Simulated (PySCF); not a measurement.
# C3H8BFSi: core binding energies at several levels of theory, part 3 of 4

PySCF 2.14.0. Atoms count from 0.

## Step 7: Core-electron binding energies: SCAN, X2C

What the job is given:

```
{"job": {"kind": "xps", "basis": "pcX-1"}, "charge": 0, "multiplicity": 1}
B      2.437995     0.260012     0.608030
Si     0.547628     0.776711     0.172355
C     -0.294822    -0.116967    -1.299707
C     -1.507635    -0.290865    -0.382389
F     -2.246253    -1.425157    -0.625697
C     -0.846187    -0.251592     0.997313
H      3.306527     1.045868     0.901987
H      2.725403    -0.915369     0.579111
H      0.246811     2.241955     0.186863
H      0.195841    -1.093987    -1.440884
H     -0.469786     0.348802    -2.278464
H     -2.189875     0.571421    -0.495335
H     -0.448600    -1.251357     1.237568
H     -1.455990     0.110469     1.835197
```

With the program's defaults for keys left out, this is: delta-SCF UKS SCAN, pcX-1 on the ionised atom, pcseg-1 elsewhere, spin-free X2C.

Standard output:

```text
ground state, core basis on atom 0 (B), 138 functions
  cycle   1  E = -533.69851194  |g| = 5.83e-01
  cycle   2  E = -533.56054531  |g| = 9.37e-01
  cycle   3  E = -533.77304446  |g| = 1.19e-01
  cycle   4  E = -533.77753278  |g| = 3.21e-02
  cycle   5  E = -533.77778698  |g| = 1.09e-02
  cycle   6  E = -533.77781916  |g| = 2.97e-03
  cycle   7  E = -533.77782084  |g| = 1.11e-03
  cycle   8  E = -533.77782259  |g| = 4.91e-04
  E(ground) = -533.81430065 Eh
hole in B 1s of atom 0
  cycle   1  E = -526.14440102  |g| = 1.14e+00
  cycle   2  E = -523.62880724  |g| = 2.14e+00
  cycle   3  E = -526.27505794  |g| = 7.62e-01
  cycle   4  E = -526.55316356  |g| = 1.99e-01
  cycle   5  E = -526.50805107  |g| = 2.94e-01
  cycle   6  E = -526.57346226  |g| = 6.83e-02
  cycle   7  E = -526.57461469  |g| = 6.91e-02
  cycle   8  E = -526.57586723  |g| = 6.35e-02
  cycle   9  E = -526.57726114  |g| = 4.79e-02
  cycle  10  E = -526.57854124  |g| = 2.68e-02
  cycle  11  E = -526.57901917  |g| = 9.13e-03
  cycle  12  E = -526.57904537  |g| = 6.03e-03
  cycle  13  E = -526.57906961  |g| = 1.94e-03
  cycle  14  E = -526.57907173  |g| = 3.31e-04
  E(ion) = -526.61550224 Eh   <S^2> = 1.2076   hole on atom = 1.000   binding energy = 195.889 eV
ground state, core basis on atom 1 (Si), 150 functions
  cycle   1  E = -533.87664281  |g| = 1.78e-01
  cycle   2  E = -533.87672114  |g| = 2.35e-02
  cycle   3  E = -533.87671987  |g| = 1.23e-02
  cycle   4  E = -533.87673717  |g| = 8.18e-03
  cycle   5  E = -533.87675475  |g| = 5.49e-04
  cycle   6  E = -533.87675487  |g| = 2.19e-04
  E(ground) = -533.86952611 Eh
hole in Si 1s of atom 1
  cycle   1  E = -464.95785835  |g| = 4.35e+00
  cycle   2  E = -464.83119946  |g| = 2.24e+00
  cycle   3  E = -465.38964522  |g| = 1.07e+00
  cycle   4  E = -465.97009943  |g| = 3.81e-01
  cycle   5  E = -466.01269086  |g| = 1.76e-01
  cycle   6  E = -466.02432434  |g| = 3.73e-02
  cycle   7  E = -466.02472967  |g| = 2.36e-02
  cycle   8  E = -466.02505277  |g| = 3.12e-03
  cycle   9  E = -466.02505773  |g| = 1.10e-03
  cycle  10  E = -466.02505824  |g| = 3.96e-04
  E(ion) = -466.02656381 Eh   <S^2> = 0.7526   hole on atom = 1.000   binding energy = 1846.101 eV
hole in Si 2p of atom 1
  cycle   1  E = -529.61402679  |g| = 1.24e+00
  cycle   2  E = -529.30427185  |g| = 1.25e+00
  cycle   3  E = -529.84145445  |g| = 4.66e-01
  cycle   4  E = -529.93976530  |g| = 1.22e-01
  cycle   5  E = -529.94315932  |g| = 5.57e-02
  cycle   6  E = -529.94462329  |g| = 1.37e-02
  cycle   7  E = -529.94469469  |g| = 5.26e-03
  cycle   8  E = -529.94471044  |g| = 1.28e-03
  cycle   9  E = -529.94471041  |g| = 4.34e-04
  E(ion) = -529.94945888 Eh   <S^2> = 0.7520   hole on atom = 1.002   binding energy = 106.670 eV
  2p3/2 = 106.481 eV   2p1/2 = 107.102 eV
ground state, core basis on atom 2 (C), 138 functions
  cycle   1  E = -533.77961209  |g| = 4.62e-02
  cycle   2  E = -533.77916860  |g| = 5.84e-02
  cycle   3  E = -533.78014033  |g| = 9.92e-03
  cycle   4  E = -533.78016534  |g| = 3.70e-03
  cycle   5  E = -533.78016985  |g| = 1.08e-03
  cycle   6  E = -533.78017035  |g| = 2.58e-04
  E(ground) = -533.81519766 Eh
hole in C 1s of atom 2
  cycle   1  E = -522.53968834  |g| = 1.51e+00
  cycle   2  E = -521.73356839  |g| = 1.90e+00
  cycle   3  E = -523.05668493  |g| = 3.98e-01
  cycle   4  E = -523.09612602  |g| = 2.67e-01
  cycle   5  E = -523.11847343  |g| = 5.82e-02
  cycle   6  E = -523.11967575  |g| = 1.33e-02
  cycle   7  E = -523.11976976  |g| = 5.09e-03
  cycle   8  E = -523.11978693  |g| = 1.97e-03
  cycle   9  E = -523.11979123  |g| = 7.06e-04
  cycle  10  E = -523.11979140  |g| = 3.18e-04
  E(ion) = -523.15377204 Eh   <S^2> = 0.7686   hole on atom = 1.000   binding energy = 290.112 eV
ground state, core basis on atom 3 (C), 138 functions
  cycle   1  E = -533.77991990  |g| = 4.67e-02
  cycle   2  E = -533.77932657  |g| = 6.58e-02
  cycle   3  E = -533.78038580  |g| = 5.06e-03
  cycle   4  E = -533.78038992  |g| = 3.69e-03
  cycle   5  E = -533.78039468  |g| = 5.94e-04
  cycle   6  E = -533.78039414  |g| = 1.17e-04
  E(ground) = -533.81448126 Eh
hole in C 1s of atom 3
  cycle   1  E = -522.45476734  |g| = 1.51e+00
  cycle   2  E = -519.02163601  |g| = 2.68e+00
  cycle   3  E = -519.64607138  |g| = 2.00e+00
  cycle   4  E = -522.90509545  |g| = 5.64e-01
  cycle   5  E = -523.00107818  |g| = 1.70e-01
  cycle   6  E = -523.01542828  |g| = 7.84e-02
  cycle   7  E = -523.01843391  |g| = 2.22e-02
  cycle   8  E = -523.01870210  |g| = 8.82e-03
  cycle   9  E = -523.01875325  |g| = 2.19e-03
  cycle  10  E = -523.01875799  |g| = 1.04e-03
  cycle  11  E = -523.01875921  |g| = 4.66e-04
  E(ion) = -523.05337832 Eh   <S^2> = 0.7730   hole on atom = 1.000   binding energy = 292.825 eV
ground state, core basis on atom 4 (F), 138 functions
  cycle   1  E = -533.77601441  |g| = 4.48e-02
  cycle   2  E = -533.77576892  |g| = 4.56e-02
  cycle   3  E = -533.77624378  |g| = 1.28e-02
  cycle   4  E = -533.77627572  |g| = 5.92e-03
  cycle   5  E = -533.77628154  |g| = 6.67e-04
  cycle   6  E = -533.77628088  |g| = 1.48e-04
  E(ground) = -533.81325926 Eh
hole in F 1s of atom 4
  cycle   1  E = -507.45935092  |g| = 2.57e+00
  cycle   2  E = -506.81706056  |g| = 2.34e+00
  cycle   3  E = -508.06816750  |g| = 6.90e-01
  cycle   4  E = -508.27074808  |g| = 3.65e-01
  cycle   5  E = -508.34280675  |g| = 6.60e-02
  cycle   6  E = -508.34429852  |g| = 2.95e-02
  cycle   7  E = -508.34476455  |g| = 5.95e-03
  cycle   8  E = -508.34478262  |g| = 2.53e-03
  cycle   9  E = -508.34478623  |g| = 4.37e-04
  E(ion) = -508.38759086 Eh   <S^2> = 0.7569   hole on atom = 1.000   binding energy = 691.868 eV
```

Run time: 44 s. Hardware: 1 thread of Arm Neoverse V1, shared host; peak memory 0.47 GiB.

Binding energies by hole, beside the orbital energy of the ground state; the difference holds orbital relaxation and, for a density functional, its self-interaction error:

```
       hole  stands for                                        environment  ΔSCF (eV; 2p as the shell's mean)  −ε (eV)   ⟨S²⟩
  B1s on B0          B0                            boron bonded to Si, 2 H                  195.89 (doubtful)    180.8  1.208
Si1s on Si1         Si1  silicon bonded to 2 C, B, H, in a 4-membered ring                            1846.10   1793.2  0.753
Si2p on Si1         Si1  silicon bonded to 2 C, B, H, in a 4-membered ring                             106.69     96.1  0.752
  C1s on C2      C2, C5                               sp3 CH2 bonded to Si                             290.11    273.5  0.769
  C1s on C3          C3                                 sp3 CH bonded to F                             292.82    275.8  0.773
  F1s on F4          F4                          fluorine on an sp3 carbon                             691.87    665.6  0.757
```

Each hole run stands for the others of its class of like atoms.

Doubtful: the ion did not converge, its hole moved, or its ⟨S²⟩ is well above 0.75.

With the spin-orbit splitting: Si1 2p3/2 106.48, 2p1/2 107.10 eV. The table gives each 2p level as the mean over the whole 2p shell (two parts 2p3/2, one part 2p1/2), which differs a little from the single hole in the log.

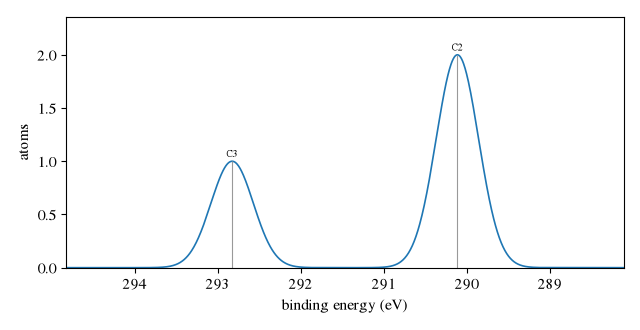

The C1s photoelectron lines, weighted by the number of atoms. Lines are broadened to a width of 0.60 eV (Gaussian).

## Step 8: Core holes by ΔSCF: SCAN, X2C

Same as in step 7 but for these lines:

```diff
@@ -1,2 +1,2 @@
-{"job": {"kind": "xps", "basis": "pcX-1"}, "charge": 0, "multiplicity": 1}
+{"job": {"kind": "xps", "basis": "def2-TZVP"}, "charge": 0, "multiplicity": 1}
 B      2.437995     0.260012     0.608030
```

Level: delta-SCF UKS SCAN, def2-TZVP on the ionised atom, pcseg-1 elsewhere, spin-free X2C.

Standard output:

```text
ground state, core basis on atom 0 (B), 145 functions
  cycle   1  E = -533.70975604  |g| = 5.85e-01
  cycle   2  E = -533.57128702  |g| = 9.38e-01
  cycle   3  E = -533.78444455  |g| = 1.22e-01
  cycle   4  E = -533.78928730  |g| = 3.27e-02
  cycle   5  E = -533.78956089  |g| = 1.08e-02
  cycle   6  E = -533.78959475  |g| = 2.81e-03
  cycle   7  E = -533.78959615  |g| = 5.81e-04
  cycle   8  E = -533.78959697  |g| = 2.92e-04
  E(ground) = -533.82591231 Eh
hole in B 1s of atom 0
  cycle   1  E = -526.15238184  |g| = 1.12e+00
  cycle   2  E = -523.70131448  |g| = 1.99e+00
  cycle   3  E = -526.22658979  |g| = 8.08e-01
  cycle   4  E = -526.53124528  |g| = 2.06e-01
  cycle   5  E = -526.40149271  |g| = 4.52e-01
  cycle   6  E = -526.56785292  |g| = 7.75e-02
  cycle   7  E = -526.56957370  |g| = 7.06e-02
  cycle   8  E = -526.57098919  |g| = 6.80e-02
  cycle   9  E = -526.57184285  |g| = 6.17e-02
  cycle  10  E = -526.57367254  |g| = 4.38e-02
  cycle  11  E = -526.57494409  |g| = 1.94e-02
  cycle  12  E = -526.57517544  |g| = 8.48e-03
  cycle  13  E = -526.57520535  |g| = 4.67e-03
  cycle  14  E = -526.57522068  |g| = 1.18e-03
  cycle  15  E = -526.57522213  |g| = 7.97e-04
  cycle  16  E = -526.57522238  |g| = 3.37e-04
  E(ion) = -526.61200626 Eh   <S^2> = 1.2049   hole on atom = 1.000   binding energy = 196.300 eV
ground state, core basis on atom 1 (Si), 147 functions
  cycle   1  E = -533.82687817  |g| = 3.93e-02
  cycle   2  E = -533.82668724  |g| = 4.16e-02
  cycle   3  E = -533.82705650  |g| = 1.44e-02
  cycle   4  E = -533.82710784  |g| = 2.37e-03
  cycle   5  E = -533.82710818  |g| = 5.53e-04
  cycle   6  E = -533.82710789  |g| = 2.59e-04
  E(ground) = -533.82085223 Eh
hole in Si 1s of atom 1
  cycle   1  E = -464.88992020  |g| = 2.95e+00
  cycle   2  E = -464.58436679  |g| = 1.93e+00
  cycle   3  E = -465.25537037  |g| = 1.02e+00
  cycle   4  E = -465.82044068  |g| = 2.23e-01
  cycle   5  E = -465.82848688  |g| = 1.39e-01
  cycle   6  E = -465.83678198  |g| = 2.41e-02
  cycle   7  E = -465.83696070  |g| = 1.28e-02
  cycle   8  E = -465.83705678  |g| = 2.39e-03
  cycle   9  E = -465.83706077  |g| = 7.72e-04
  cycle  10  E = -465.83706158  |g| = 4.16e-04
  E(ion) = -465.83907936 Eh   <S^2> = 0.7524   hole on atom = 1.000   binding energy = 1849.878 eV
hole in Si 2p of atom 1
  cycle   1  E = -529.56444084  |g| = 1.19e+00
  cycle   2  E = -529.16248817  |g| = 1.26e+00
  cycle   3  E = -529.75978599  |g| = 5.26e-01
  cycle   4  E = -529.88594301  |g| = 1.21e-01
  cycle   5  E = -529.88928898  |g| = 6.01e-02
  cycle   6  E = -529.89096297  |g| = 1.53e-02
  cycle   7  E = -529.89106001  |g| = 4.58e-03
  cycle   8  E = -529.89107248  |g| = 1.33e-03
  cycle   9  E = -529.89107344  |g| = 4.98e-04
  E(ion) = -529.89810194 Eh   <S^2> = 0.7518   hole on atom = 1.003   binding energy = 106.743 eV
  2p3/2 = 106.556 eV   2p1/2 = 107.168 eV
ground state, core basis on atom 2 (C), 145 functions
  cycle   1  E = -533.80068530  |g| = 2.52e-02
  cycle   2  E = -533.80063396  |g| = 2.77e-02
  cycle   3  E = -533.80084927  |g| = 5.32e-03
  cycle   4  E = -533.80085692  |g| = 2.08e-03
  cycle   5  E = -533.80085618  |g| = 4.02e-04
  E(ground) = -533.83628735 Eh
hole in C 1s of atom 2
  cycle   1  E = -522.55845238  |g| = 1.48e+00
  cycle   2  E = -521.77619075  |g| = 1.76e+00
  cycle   3  E = -523.03956059  |g| = 4.45e-01
  cycle   4  E = -523.10160143  |g| = 2.65e-01
  cycle   5  E = -523.12365434  |g| = 5.59e-02
  cycle   6  E = -523.12483501  |g| = 1.44e-02
  cycle   7  E = -523.12494677  |g| = 4.95e-03
  cycle   8  E = -523.12496161  |g| = 2.08e-03
  cycle   9  E = -523.12496651  |g| = 7.08e-04
  cycle  10  E = -523.12496631  |g| = 3.55e-04
  E(ion) = -523.15903649 Eh   <S^2> = 0.7675   hole on atom = 1.000   binding energy = 290.543 eV
ground state, core basis on atom 3 (C), 145 functions
  cycle   1  E = -533.80510176  |g| = 2.62e-02
  cycle   2  E = -533.80486719  |g| = 4.16e-02
  cycle   3  E = -533.80524089  |g| = 5.17e-03
  cycle   4  E = -533.80524640  |g| = 2.37e-03
  cycle   5  E = -533.80524750  |g| = 5.07e-04
  cycle   6  E = -533.80524607  |g| = 1.27e-04
  E(ground) = -533.83992611 Eh
hole in C 1s of atom 3
  cycle   1  E = -522.47912862  |g| = 1.48e+00
  cycle   2  E = -519.07037379  |g| = 2.55e+00
  cycle   3  E = -519.59589527  |g| = 2.02e+00
  cycle   4  E = -522.90489136  |g| = 5.80e-01
  cycle   5  E = -523.01585516  |g| = 1.55e-01
  cycle   6  E = -523.02600255  |g| = 7.87e-02
  cycle   7  E = -523.02943163  |g| = 1.84e-02
  cycle   8  E = -523.02961964  |g| = 6.71e-03
  cycle   9  E = -523.02965225  |g| = 2.18e-03
  cycle  10  E = -523.02965732  |g| = 1.01e-03
  cycle  11  E = -523.02965948  |g| = 3.62e-04
  E(ion) = -523.06436106 Eh   <S^2> = 0.7721   hole on atom = 1.000   binding energy = 293.218 eV
ground state, core basis on atom 4 (F), 145 functions
  cycle   1  E = -533.83865428  |g| = 5.80e-02
  cycle   2  E = -533.83786654  |g| = 8.82e-02
  cycle   3  E = -533.83900156  |g| = 1.18e-02
  cycle   4  E = -533.83901988  |g| = 4.41e-03
  cycle   5  E = -533.83902507  |g| = 5.65e-04
  cycle   6  E = -533.83902540  |g| = 2.04e-04
  E(ground) = -533.87593719 Eh
hole in F 1s of atom 4
  cycle   1  E = -507.50870137  |g| = 2.46e+00
  cycle   2  E = -506.87890331  |g| = 2.13e+00
  cycle   3  E = -508.06250366  |g| = 7.42e-01
  cycle   4  E = -508.32314996  |g| = 3.36e-01
  cycle   5  E = -508.38135883  |g| = 7.95e-02
  cycle   6  E = -508.38366468  |g| = 3.29e-02
  cycle   7  E = -508.38424746  |g| = 5.74e-03
  cycle   8  E = -508.38426259  |g| = 2.60e-03
  cycle   9  E = -508.38426604  |g| = 4.20e-04
  E(ion) = -508.42742918 Eh   <S^2> = 0.7567   hole on atom = 1.000   binding energy = 692.489 eV
```

Run time: 49 s. Hardware: 1 thread of Arm Neoverse V1, shared host; peak memory 0.52 GiB.

Binding energies by hole, beside the orbital energy of the ground state; the difference holds orbital relaxation and, for a density functional, its self-interaction error:

```
       hole  stands for                                        environment  ΔSCF (eV; 2p as the shell's mean)  −ε (eV)   ⟨S²⟩
  B1s on B0          B0                            boron bonded to Si, 2 H                  196.30 (doubtful)    180.9  1.205
Si1s on Si1         Si1  silicon bonded to 2 C, B, H, in a 4-membered ring                            1849.88   1794.1  0.752
Si2p on Si1         Si1  silicon bonded to 2 C, B, H, in a 4-membered ring                             106.76     96.1  0.752
  C1s on C2      C2, C5                               sp3 CH2 bonded to Si                             290.54    273.5  0.768
  C1s on C3          C3                                 sp3 CH bonded to F                             293.22    275.8  0.772
  F1s on F4          F4                          fluorine on an sp3 carbon                             692.49    666.1  0.757
```

Each hole run stands for the others of its class of like atoms.

Doubtful: the ion did not converge, its hole moved, or its ⟨S²⟩ is well above 0.75.

With the spin-orbit splitting: Si1 2p3/2 106.56, 2p1/2 107.17 eV. The table gives each 2p level as the mean over the whole 2p shell (two parts 2p3/2, one part 2p1/2), which differs a little from the single hole in the log.

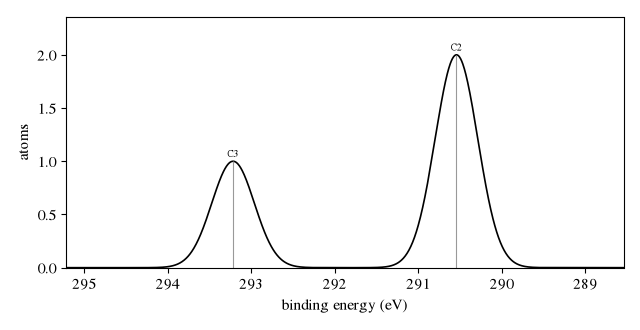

The C1s photoelectron lines, weighted by the number of atoms. Lines are broadened to a width of 0.60 eV (Gaussian).

(Part 3 of 4 ends here.)
